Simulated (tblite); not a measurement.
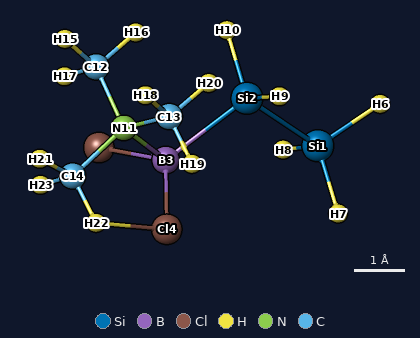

Fig. 1: The input geometry (ball-and-stick view, seen at a tilt; atoms are numbered from 1 in the order of the input).

# Run report: C3H14BCl2NSi2, geometry relaxation

C3H14BCl2NSi2, computed with GFN2-xTB geometry optimisation, gas phase (tblite 0.8.0).

What the program printed:
```
step      E/eV     max force
  0    -819.66738   11.448
  1    -822.37135    6.077
  2    -824.06273    2.568
  3    -824.67900    1.220
  4    -824.88988    1.063
  5    -825.05776    1.071
  6    -825.20012    0.927
  7    -825.28828    0.582
  8    -825.32628    0.416
  9    -825.35188    0.467
 10    -825.37916    0.437
 11    -825.41002    0.378
 12    -825.44447    0.353
 13    -825.46968    0.367
 14    -825.48745    0.354
 15    -825.50441    0.264
 16    -825.51876    0.215
 17    -825.52795    0.165
 18    -825.53381    0.171
 19    -825.53918    0.161
 20    -825.54511    0.157
 21    -825.55016    0.129
 22    -825.55334    0.117
 23    -825.55573    0.103
 24    -825.55861    0.145
 25    -825.56207    0.146
 26    -825.56509    0.089
 27    -825.56695    0.070
 28    -825.56813    0.060
 29    -825.56906    0.066
 30    -825.56979    0.069
 31    -825.57036    0.056
 32    -825.57090    0.063
 33    -825.57161    0.093
 34    -825.57256    0.102
 35    -825.57363    0.076
 36    -825.57455    0.062
 37    -825.57524    0.048
 38    -825.57580    0.064
 39    -825.57631    0.059
 40    -825.57681    0.057
 41    -825.57730    0.065
 42    -825.57785    0.056
 43    -825.57844    0.064
 44    -825.57899    0.053
 45    -825.57946    0.051
 46    -825.57994    0.050
 47    -825.58057    0.072
 48    -825.58142    0.089
 49    -825.58234    0.075
 50    -825.58310    0.050
 51    -825.58369    0.054
 52    -825.58427    0.054
 53    -825.58495    0.056
 54    -825.58561    0.054
 55    -825.58610    0.048
 56    -825.58645    0.038
 57    -825.58679    0.035
 58    -825.58719    0.056
 59    -825.58761    0.064
 60    -825.58794    0.048
 61    -825.58814    0.023
 62    -825.58826    0.024
 63    -825.58835    0.023
 64    -825.58844    0.022
 65    -825.58852    0.018
 66    -825.58859    0.018
 67    -825.58864    0.019
 68    -825.58869    0.020
 69    -825.58873    0.014
 70    -825.58877    0.012
 71    -825.58879    0.014
 72    -825.58882    0.016
 73    -825.58886    0.015
 74    -825.58890    0.015
 75    -825.58894    0.014
 76    -825.58898    0.017
 77    -825.58902    0.019
 78    -825.58907    0.017
 79    -825.58911    0.013
 80    -825.58915    0.013
 81    -825.58918    0.013
 82    -825.58921    0.014
 83    -825.58924    0.013
 84    -825.58926    0.009
```

Trajectory as extended XYZ (Å, eV, eV/Å), 5 of the 85 frames kept, from step=0 to step=84:
```
23
Properties=species:S:1:pos:R:3:forces:R:3 step=0 energy=-819.66738
Si   -1.6358   -0.2365    0.1067   -0.3960   0.3590  -0.0450
Si    0.3598    0.8812   -0.3871   -1.7230  -1.4110   1.4260
B     1.8349   -0.4387    0.1525    0.6850   1.7690  -1.0370
Cl    2.3707   -1.6261   -1.0094   -8.8810  -7.0460  -1.5950
Cl    2.4602   -0.4664    1.7880   -3.1310  -4.2260   3.6170
H    -2.8306    0.6449   -0.2144    0.6050  -0.5570   0.2330
H    -1.7381   -1.4741   -0.7142   -0.0500   0.3660   0.3440
H    -1.6781   -0.5846    1.5662   -0.0720   0.1010  -0.6630
H     0.4348    1.1892   -1.8237   -0.9910   0.1340   0.0920
H     0.4474    2.1248    0.4487   -0.0710  -0.2120  -0.4950
N     3.1463    0.3499   -0.3560    0.8000   1.9660   0.6460
C     3.3419    1.4316    0.5771    2.1040   3.1810  -0.3200
C     2.8624    0.8146   -1.6686    1.8230   1.3620  -2.2660
C     4.2306   -0.6109   -0.3168    4.7490   1.2360   1.1720
H     4.2420    2.0716    0.3423   -0.6370  -0.4950  -0.1940
H     2.4688    2.1080    0.5927    0.5090  -0.2990  -0.1380
H     3.4703    1.0540    1.6026    0.7640   1.2860  -0.9340
H     3.7190    1.3632   -2.1434   -0.3110  -0.3030   0.4900
H     2.6467   -0.0372   -2.3323    0.0690   0.7460  -0.0240
H     2.0041    1.4781   -1.6745    1.1480   0.1890  -0.1610
H     5.1955   -0.1733   -0.6261   -0.0880   0.4750   0.2590
H     3.9896   -1.4567   -0.9657    2.9290   1.0930   0.6420
H     4.3576   -0.9810    0.7370    0.1640   0.2840  -1.0460
23
Properties=species:S:1:pos:R:3:forces:R:3 step=21 energy=-825.55016
Si   -1.8069   -0.3064    0.2029    0.0140  -0.0180   0.0030
Si    0.1820    0.7677   -0.2462   -0.0530   0.0380  -0.0930
B     1.8090   -0.3450    0.0586    0.1030   0.0730  -0.0210
Cl    1.7215   -1.8709   -1.0000   -0.0370  -0.0510   0.0160
Cl    2.0288   -0.8219    1.8425   -0.0180  -0.0640  -0.0320
H    -2.9545    0.5320   -0.1333   -0.0720   0.0600   0.0100
H    -1.9445   -1.5177   -0.6030   -0.0050  -0.0670  -0.0290
H    -1.9638   -0.7116    1.5971   -0.0020   0.0000   0.0790
H     0.1076    1.1867   -1.6709    0.0090  -0.0140   0.0530
H     0.2738    2.0976    0.4070   -0.0320  -0.0610   0.0390
N     3.2292    0.3842   -0.3665    0.0170   0.0670  -0.0400
C     3.4916    1.5255    0.5166    0.0190   0.0550   0.0230
C     3.1363    0.8693   -1.7469    0.0140   0.0530  -0.0700
C     4.3847   -0.5229   -0.2927   -0.0080  -0.0010   0.0190
H     4.3841    2.0539    0.1823    0.0370   0.0270   0.0240
H     2.6455    2.2066    0.5104   -0.0250   0.0140  -0.0420
H     3.6354    1.1710    1.5334    0.0060  -0.0110   0.0350
H     4.1021    1.2616   -2.0635    0.0300   0.0100  -0.0680
H     2.8398    0.0508   -2.3985    0.0190  -0.0160  -0.0090
H     2.3922    1.6567   -1.8195   -0.0230   0.0150   0.0120
H     5.2850    0.0255   -0.5762    0.0320  -0.1100   0.0600
H     4.2357   -1.3597   -0.9712   -0.0110   0.0020   0.0090
H     4.4853   -0.9075    0.7190   -0.0140  -0.0010   0.0240
23
Properties=species:S:1:pos:R:3:forces:R:3 step=42 energy=-825.57785
Si   -1.8256   -0.3404    0.2240   -0.0230  -0.0110   0.0110
Si    0.1525    0.7515   -0.2534    0.0290   0.0010   0.0120
B     1.8198   -0.3189    0.0064   -0.0510  -0.0080   0.0170
Cl    1.7233   -1.8404   -1.0709   -0.0010   0.0070  -0.0170
Cl    2.0181   -0.8507    1.7809   -0.0060   0.0080  -0.0150
H    -2.9771    0.5141   -0.0842    0.0070  -0.0120   0.0180
H    -2.0107   -1.5675   -0.5555    0.0220   0.0080   0.0180
H    -1.9392   -0.7070    1.6378   -0.0050  -0.0090  -0.0050
H     0.0660    1.2317   -1.6495    0.0110   0.0340  -0.0430
H     0.1966    2.0309    0.4909    0.0190   0.0140   0.0110
N     3.2500    0.4092   -0.3914   -0.0280  -0.0050   0.0050
C     3.5045    1.5554    0.4897    0.0010  -0.0030   0.0140
C     3.1956    0.8887   -1.7775    0.0060  -0.0240  -0.0170
C     4.3700   -0.5374   -0.2590   -0.0230   0.0180  -0.0020
H     4.4302    2.0502    0.1948    0.0080   0.0230   0.0090
H     2.6792    2.2608    0.4296   -0.0040  -0.0070  -0.0200
H     3.5906    1.2108    1.5171   -0.0230  -0.0120   0.0250
H     4.1713    1.2684   -2.0804    0.0170   0.0270  -0.0110
H     2.9085    0.0697   -2.4317   -0.0020  -0.0460  -0.0160
H     2.4541    1.6787   -1.8671    0.0080  -0.0050   0.0090
H     5.3130   -0.0416   -0.4906    0.0000  -0.0100   0.0040
H     4.2153   -1.3725   -0.9388    0.0220   0.0110   0.0100
H     4.3940   -0.9182    0.7601    0.0170   0.0000  -0.0180
23
Properties=species:S:1:pos:R:3:forces:R:3 step=63 energy=-825.58835
Si   -1.7915   -0.3402    0.2639    0.0010   0.0060   0.0010
Si    0.1518    0.7998   -0.2583   -0.0180  -0.0110  -0.0090
B     1.7940   -0.3163   -0.0547    0.0200  -0.0060   0.0030
Cl    1.7043   -1.8064   -1.1717   -0.0170   0.0060   0.0030
Cl    1.9509   -0.8935    1.7113    0.0080  -0.0030  -0.0060
H    -2.9845    0.4669   -0.0064    0.0010  -0.0020  -0.0010
H    -1.9434   -1.5789   -0.5037    0.0070   0.0110   0.0050
H    -1.8498   -0.7081    1.6811    0.0000  -0.0030  -0.0070
H     0.0538    1.3680   -1.6226   -0.0110  -0.0060  -0.0090
H     0.2327    2.0348    0.5551    0.0060   0.0020   0.0110
N     3.2401    0.4029   -0.4109   -0.0010   0.0040  -0.0060
C     3.4551    1.5567    0.4711    0.0000  -0.0010  -0.0020
C     3.2360    0.8614   -1.8059    0.0040   0.0050   0.0000
C     4.3572   -0.5386   -0.2309   -0.0070   0.0060  -0.0010
H     4.4202    2.0178    0.2582    0.0010   0.0040   0.0000
H     2.6638    2.2869    0.3212   -0.0010   0.0020  -0.0020
H     3.4301    1.2264    1.5072    0.0020  -0.0030   0.0030
H     4.2095    1.2769   -2.0686    0.0030   0.0010   0.0030
H     3.0107    0.0205   -2.4587    0.0080   0.0060   0.0020
H     2.4705    1.6213   -1.9423   -0.0010  -0.0060   0.0040
H     5.3077   -0.0419   -0.4289   -0.0120   0.0000  -0.0060
H     4.2333   -1.3761   -0.9139    0.0020  -0.0070   0.0210
H     4.3475   -0.9148    0.7898    0.0040  -0.0020  -0.0060
23
Properties=species:S:1:pos:R:3:forces:R:3 step=84 energy=-825.58926
Si   -1.7900   -0.3387    0.2715   -0.0010   0.0020   0.0000
Si    0.1496    0.8035   -0.2548    0.0020   0.0040  -0.0010
B     1.7925   -0.3144   -0.0617   -0.0030  -0.0060  -0.0060
Cl    1.6910   -1.7932   -1.1925    0.0010   0.0000   0.0030
Cl    1.9516   -0.9079    1.6982    0.0020  -0.0020   0.0010
H    -2.9864    0.4633    0.0012    0.0010   0.0000   0.0000
H    -1.9314   -1.5744   -0.5022   -0.0020   0.0010   0.0030
H    -1.8494   -0.7137    1.6863    0.0020   0.0000  -0.0020
H     0.0393    1.3659   -1.6205    0.0000   0.0030  -0.0040
H     0.2421    2.0391    0.5578   -0.0070  -0.0040   0.0000
N     3.2398    0.4026   -0.4131    0.0030   0.0050   0.0040
C     3.4513    1.5570    0.4690    0.0020   0.0050   0.0040
C     3.2450    0.8624   -1.8075   -0.0010  -0.0010   0.0020
C     4.3540   -0.5407   -0.2259    0.0000   0.0020   0.0000
H     4.4183    2.0171    0.2619    0.0010  -0.0060   0.0020
H     2.6624    2.2886    0.3124    0.0020  -0.0020   0.0010
H     3.4189    1.2280    1.5054    0.0000   0.0010  -0.0020
H     4.2146    1.2952   -2.0574   -0.0040  -0.0020   0.0030
H     3.0426    0.0191   -2.4642    0.0010   0.0020  -0.0010
H     2.4677    1.6090   -1.9508    0.0000  -0.0040  -0.0020
H     5.3035   -0.0535   -0.4492   -0.0020  -0.0020  -0.0010
H     4.2166   -1.3948   -0.8852    0.0000   0.0020  -0.0010
H     4.3565   -0.8940    0.8028    0.0040   0.0050  -0.0020
```

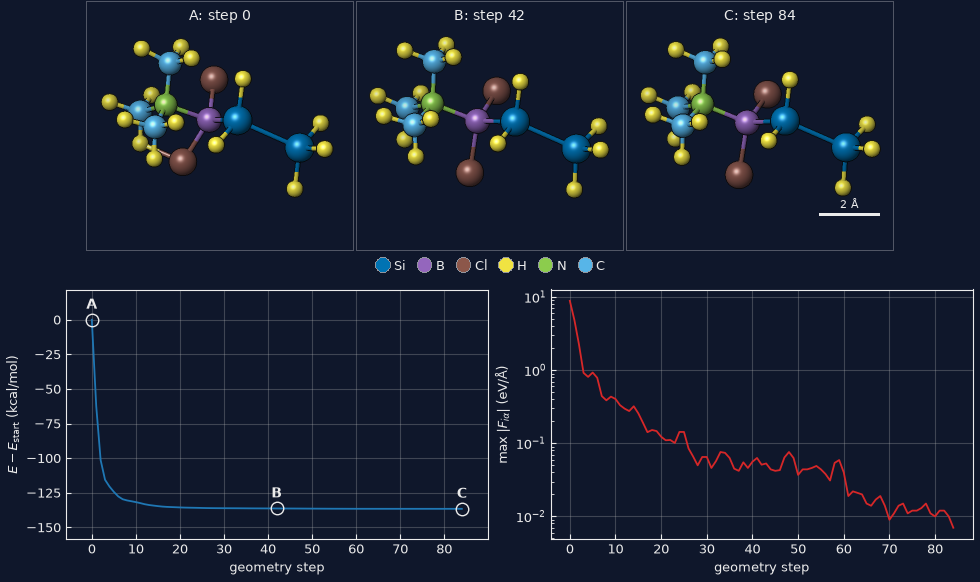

Fig. 2: Frames of the relaxation (ball-and-stick view, seen at a tilt) above the curves, on which the letters mark them (steps are counted from 0).

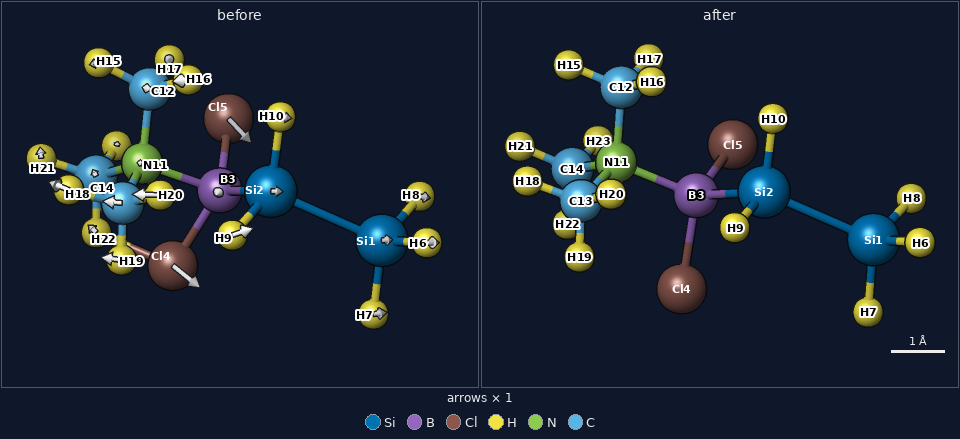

Fig. 3: Before (left) and after (right) the relaxation, at one scale (ball-and-stick view, seen at a tilt). The white arrows give the displacements, at true length. After 84 geometry steps the energy has fallen by 136.6 kcal/mol. Largest force component: 8.9 eV/Å at the start, 0.007 eV/Å at the end. Cl4 moves most after the best rigid fit: 0.73 Å. By element the largest moves are Cl 0.73 Å, H 0.56 Å, C 0.41 Å, Si 0.26 Å, B 0.25 Å, N 0.12 Å. Among the contacts that change: Cl4–H22 1.628 → 2.575 Å, B3–Cl4 1.746 → 1.864 Å, Si2–B3 2.052 → 1.997 Å, Si1–H6 1.519 → 1.465 Å. Among the angles that change: Cl4–B3–N11 82.7° → 105.2°, Si2–B3–N11 100.8° → 117.2°, Cl5–B3–N11 90.7° → 105.3°. (Atoms are counted from 1 in the order of the input.)

This output came from the following input.

Input file:
```
{"job": {"kind": "relax", "xc": "GFN2-xTB", "basis": "xTB"}, "charge": 0, "multiplicity": 1}
Si    -1.635800    -0.236500     0.106700
Si     0.359800     0.881200    -0.387100
B      1.834900    -0.438700     0.152500
Cl     2.370700    -1.626100    -1.009400
Cl     2.460200    -0.466400     1.788000
H     -2.830600     0.644900    -0.214400
H     -1.738100    -1.474100    -0.714200
H     -1.678100    -0.584600     1.566200
H      0.434800     1.189200    -1.823700
H      0.447400     2.124800     0.448700
N      3.146300     0.349900    -0.356000
C      3.341900     1.431600     0.577100
C      2.862400     0.814600    -1.668600
C      4.230600    -0.610900    -0.316800
H      4.242000     2.071600     0.342300
H      2.468800     2.108000     0.592700
H      3.470300     1.054000     1.602600
H      3.719000     1.363200    -2.143400
H      2.646700    -0.037200    -2.332300
H      2.004100     1.478100    -1.674500
H      5.195500    -0.173300    -0.626100
H      3.989600    -1.456700    -0.965700
H      4.357600    -0.981000     0.737000
```

The first line tells a small driver script what to run in tblite; the rest is the geometry in Å.

Launch command:
```bash
OMP_NUM_THREADS=1 python <driver script> task.json out
```

Results in brief:

```tsv
quantity	value
outcome	converged
total energy	−825.5893 eV
hardware	1 CPU thread, shared host
wall time	4.9 s
peak memory	0.43 GiB
```

Hardware used: one thread of Arm Neoverse V1. The machine was shared with other jobs.
